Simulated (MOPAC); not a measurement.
# BGeNH6 (SMILES B[NH][GeH3]): AM1

What is the vertical ionisation energy of BGeNH6 at AM1? 

The calculation is run with MOPAC 23.2.5.

6 further runs of the same task are left out: 1 that didn't finish, 5 set aside as unsound or not needed.

## (1) The system as given

BGeNH6: 9 atoms, total charge 0, spin state singlet. SMILES: `B[NH][GeH3]`. Geometry: optimised at AM1.

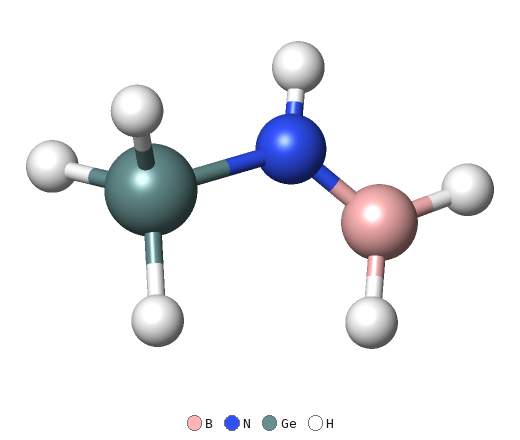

The structure, seen from a chosen angle (boron pink, nitrogen blue, germanium teal, hydrogen white).

## (2) The harmonic vibrations at AM1

Input file job.mop:

```
am1 thermo(298,398,100) force threads=1 aux(precision=6)
BGeH6N frequencies
B[NH][GeH3]
B -0.837103 1 0.624190 1 -1.117660 1
N -0.026783 1 0.705057 1 -0.066232 1
Ge 0.652114 1 -0.761696 1 0.845612 1
H -1.173911 1 -0.449657 1 -1.533878 1
H -1.237702 1 1.618501 1 -1.658236 1
H 0.242376 1 1.587897 1 0.265840 1
H 2.192859 1 -0.674328 1 0.762738 1
H 0.114848 1 -2.038440 1 0.164077 1
H 0.170231 1 -0.649144 1 2.309697 1
```

Run with:

```console
$ mopac job.mop
```

job.out:

```text
MOPAC v23.2.5
AM1 CALCULATION RESULTS
[...]
           Empirical Formula: H6 N B Ge  =     9 atoms
      MOLECULAR POINT GROUP   :   Cs
[...]
 DIPOLE           X         Y         Z       TOTAL
 POINT-CHG.     2.004     1.269     0.001     2.372
 HYBRID        -0.016    -0.861    -0.000     0.861
 SUM            1.987     0.408     0.001     2.029
          GRADIENT NORM =   0.08018
[...]
         ENERGY IS NOT MEANINGFULL. ZERO POINT ENERGY PRINTED
[...]
 FREQUENCY            -6.74         Ge3 -- H 9         +18.9% (-99.9%)      0.1%
[...]
 FREQUENCY           260.69         B 1 -- N 2         +24.5% (303.2%)      0.2%
[...]
 FREQUENCY          1936.02         Ge3 -- H 8         +69.6% ( 83.4%)     99.9%
[...]
 FREQUENCY          3179.06         B 1 -- H 5         +53.2% ( 73.4%)     95.5%
[...]
 FREQUENCY          3242.94         B 1 -- H 4         +52.3% ( 74.5%)     98.0%
[...]
 FREQUENCY          3555.80         N 2 -- H 6         +98.6% ( 99.9%)    100.0%
[...]
   TEMP. (K)   PARTITION FUNCTION   H.O.F.    ENTHALPY  HEAT CAPACITY ENTROPY
                                   KCAL/MOL   CAL/MOLE    CAL/K/MOL  CAL/K/MOL
 298.00  VIB.     0.7718D+02                  1784.3058    13.0471    14.6242
         ROT.     0.3838D+05                   888.2803     2.9808    23.9566
         INT.     0.2962D+07                  2672.5861    16.0279    38.5808
         TRA.     0.1017D+28                  1480.4672     4.9680    39.8170
         TOT.                       -7.114    4153.0533    20.9959    78.3978
 298.00  VIB.     0.7718D+02                  1784.3058    13.0471    14.6242
         ROT.     0.3838D+05                   888.2803     2.9808    23.9566
[...]
           FORCE CONSTANT IN CARTESIAN COORDINATES (Millidynes/A)
    ATOM   CHEMICAL       X               Y               Z
   NUMBER   SYMBOL  FORCE CONSTANT  FORCE CONSTANT  FORCE CONSTANT
      1       B       11.812853        9.271712        1.897871
      2       N       11.703005        8.646491        0.988587
      3      Ge        4.149483        4.592760        3.658394
      4       H        1.924338        4.320168        0.294528
      5       H        1.959267        4.262924        0.285885
      6       H        2.437475        5.494654        0.245390
      7       H        0.835700        0.207519        1.518526
      8       H        0.931858        1.475043        0.159784
      9       H        0.835638        0.207516        1.518591
[...]
 * JOB ENDED NORMALLY *
[...]
```

Wall time 0.14 s (1 thread of Arm Neoverse N1, shared host).

## (3) The doublet cation: a single-point energy at AM1

Input file input.mop:

```
DISP CHARGE=1 UHF 1SCF AM1 AUX(PRECISION=9) THREADS=1
BGeH6N

B -0.837103 1 0.624190 1 -1.117660 1
N -0.026783 1 0.705057 1 -0.066232 1
Ge 0.652114 1 -0.761696 1 0.845612 1
H -1.173911 1 -0.449657 1 -1.533878 1
H -1.237702 1 1.618501 1 -1.658236 1
H 0.242376 1 1.587897 1 0.265840 1
H 2.192859 1 -0.674328 1 0.762738 1
H 0.114848 1 -2.038440 1 0.164077 1
H 0.170231 1 -0.649144 1 2.309697 1
```

Run with:

```console
$ mopac input.mop
```

input.out:

```text
MOPAC v23.2.5
AM1 CALCULATION RESULTS
[...]
           Empirical Formula: H6 N B Ge  =     9 atoms
      MOLECULAR POINT GROUP   :   Cs
[...]
     SCF FIELD WAS ACHIEVED
[...]
                              SUM =        223.67853 KCAL/MOL = FINAL HEAT OF FORMATION
          TOTAL ENERGY            =       -431.73431 EV
          ELECTRONIC ENERGY       =      -1251.28990 EV
          CORE-CORE REPULSION     =        819.55559 EV
          COSMO AREA              =        111.52 SQUARE ANGSTROMS
          COSMO VOLUME            =         99.51 CUBIC ANGSTROMS
          IONIZATION POTENTIAL    =         15.654920 EV
          ALPHA SOMO LUMO (EV)    =        -15.659 -4.813
          BETA  SOMO LUMO (EV)    =        -15.655 -9.657
          NO. OF ALPHA ELECTRONS  =          9
          NO. OF BETA  ELECTRONS  =          8
          MOLECULAR WEIGHT        =        103.4541         POINT GROUP:  Cs
[...]
                             CARTESIAN COORDINATES
   1    B       -0.837103000     0.624190000    -1.117660000
   2    N       -0.026783000     0.705057000    -0.066232000
   3   Ge        0.652114000    -0.761696000     0.845612000
   4    H       -1.173911000    -0.449657000    -1.533878000
   5    H       -1.237702000     1.618501000    -1.658236000
   6    H        0.242376000     1.587897000     0.265840000
   7    H        2.192859000    -0.674328000     0.762738000
   8    H        0.114848000    -2.038440000     0.164077000
   9    H        0.170231000    -0.649144000     2.309697000
           Empirical Formula: H6 N B Ge  =     9 atoms
      MOLECULAR POINT GROUP   :   Cs
[...]
              NET ATOMIC CHARGES AND DIPOLE CONTRIBUTIONS
  ATOM NO.   TYPE          CHARGE      No. of ELECS.   s-Pop       p-Pop
    1          B           0.221228        2.7788     1.24364     1.53513
    2          N          -0.532786        5.5328     1.53193     4.00085
    3         Ge           0.698825        3.3012     0.92086     2.38032
    4          H           0.233616        0.7664     0.76638
    5          H           0.257852        0.7421     0.74215
    6          H           0.273883        0.7261     0.72612
    7          H          -0.044085        1.0441     1.04409
    8          H          -0.064387        1.0644     1.06439
    9          H          -0.044146        1.0441     1.04415
 DIPOLE           X         Y         Z       TOTAL
 POINT-CHG.    -3.474     2.626    -4.567     6.311
 HYBRID        -0.158     1.046    -0.228     1.082
 SUM           -3.632     3.671    -4.795     7.047
[...]
                    (S**2)  =    0.761870
[...]
 * JOB ENDED NORMALLY *
[...]
```

Wall time 0.04 s (1 thread of Arm Neoverse N1, shared host).

## (4) Summary of results

Level: AM1.

| quantity | value |
| --- | --- |
| run 2, AM1: heat of formation | -7.1 kcal/mol |
| run 2, AM1: lowest harmonic wavenumber | 7i cm⁻¹ (imaginary) |
| run 2, AM1: highest harmonic wavenumber | 3556 cm⁻¹ |
| doublet cation: total energy | -15.86594 Eh |
| doublet cation: HOMO energy (over α and β) | -15.65 eV |
| doublet cation: LUMO energy (over α and β) | -9.66 eV |
| doublet cation: heat of formation | 223.7 kcal/mol |
| doublet cation: ⟨S²⟩ | 0.762 |
| vertical ionisation energy (to the doublet cation) | 10.008 eV |

**Reading.** The vertical ionisation energy comes to 10.01 eV (231 kcal/mol). 1 mode is imaginary (lowest 7i cm⁻¹); so small a value may be numerical noise or a very soft motion.
